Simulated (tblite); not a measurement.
# C4H10FN3Si: frequency calculation

- system: C4H10FN3Si
- method: GFN2-xTB harmonic vibrations, gas phase (tblite 0.8.0)

It belongs to a series of runs on one base structure; here: H on Si replaced by N=CH2.

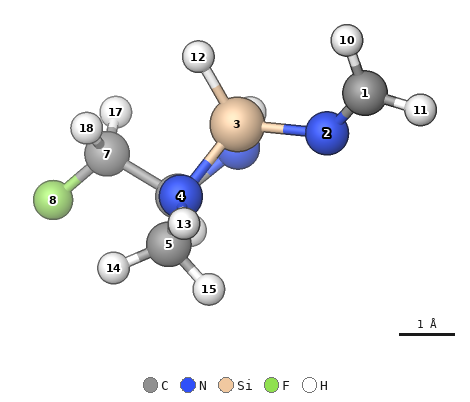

**Figure 1.** The input geometry (ball-and-stick view, seen at a tilt; atoms are numbered from 1 in the order of the input). Bond lengths as drawn: C–C 1.53 Å, C–F 1.37 Å, C–H 1.09 to 1.10 Å, C–N 1.25 to 1.45 Å, H–N 1.01 Å, H–Si 1.47 Å and N–Si 1.72 to 1.73 Å.

The input:
```
{"job": {"kind": "ir", "xc": "GFN2-xTB", "basis": "xTB"}, "charge": 0, "multiplicity": 1}
C      3.660592     0.078704    -0.225693
N      2.479336     0.472984    -0.269668
Si     0.997643    -0.369842     0.005639
N     -0.096713    -0.348480    -1.320423
C     -1.156999     0.609499    -1.095287
C     -1.309365     0.731955     0.420938
C     -2.164412    -0.415263     0.967809
F     -3.481639    -0.253040     0.613606
N      0.027378     0.687848     0.950924
H      3.969935    -0.930802     0.063487
H      4.463259     0.766713    -0.478924
H      1.094828    -1.766569     0.454779
H      0.190093    -0.405046    -2.282535
H     -2.090865     0.260264    -1.548002
H     -0.914011     1.592516    -1.515871
H     -1.796578     1.679894     0.682903
H     -2.133402    -0.444191     2.062347
H     -1.826395    -1.368484     0.553946
H      0.077510     0.760202     1.952563
```

The first line tells a small driver script what to run in tblite; the rest is the geometry in Å.

Run on 1 CPU thread, shared host.

Launched with:
```bash
OMP_NUM_THREADS=1 python <driver script> task.json out
```

What the program printed:
```
mode    cm-1     km/mol
  1      61.2      0.78
  2      67.6      0.61
  3      96.2      9.69
  4     132.3      1.54
  5     173.6      4.70
  6     213.9     10.00
  7     255.5     11.90
  8     274.7     10.58
  9     378.9     20.16
 10     403.6     18.49
 11     453.6     64.38
 12     481.3     17.81
 13     498.2    128.96
 14     550.3     42.83
 15     637.7    102.48
 16     688.7     30.92
 17     723.7    100.62
 18     756.3    128.00
 19     869.1     67.85
 20     879.1    101.67
 21     894.2     56.15
 22     937.2     13.86
 23    1002.8      9.03
 24    1019.0     13.17
 25    1045.0     65.38
 26    1084.6     14.34
 27    1103.9     10.90
 28    1148.7     17.58
 29    1150.3      3.99
 30    1180.7    138.96
 31    1188.0      9.19
 32    1230.3     96.54
 33    1265.9     12.60
 34    1278.0     11.18
 35    1329.3     10.05
 36    1333.5     15.22
 37    1366.0     27.42
 38    1444.1      1.05
 39    1451.5      0.52
 40    1488.8      1.78
 41    1766.1    108.97
 42    2191.2    335.40
 43    2861.5    120.15
 44    2889.8     40.07
 45    2903.3     68.55
 46    2935.6     43.74
 47    2939.8     55.76
 48    2974.0     38.33
 49    2976.0     46.15
 50    3490.0      3.78
 51    3492.5      1.65
```

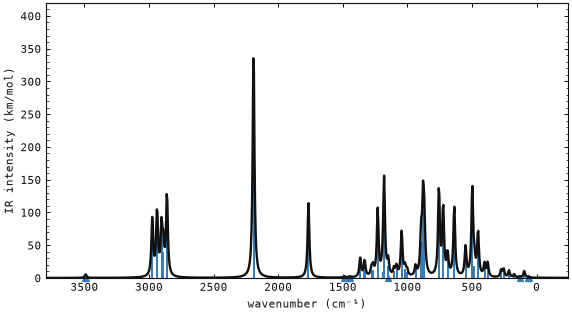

**Figure 2.** Harmonic infrared spectrum, unscaled: sticks (degenerate modes added up, dark ones marked on the axis) with a Lorentzian envelope of 16 cm⁻¹ full width, scaled to the tallest stick. 51 modes from 61 to 3492 cm⁻¹, none imaginary. The strongest line is at 2191 cm⁻¹ (335 km/mol).

Key numbers:

| quantity | value |
| --- | --- |
| outcome | converged |
| total energy | −786.9774 eV |
| zero-point energy | 91.4310 kcal/mol |
| wall time | 2.2 s |
| peak memory | 0.18 GiB |

Hardware: one thread of Intel Xeon at 2.5 GHz. The machine was shared with other jobs.
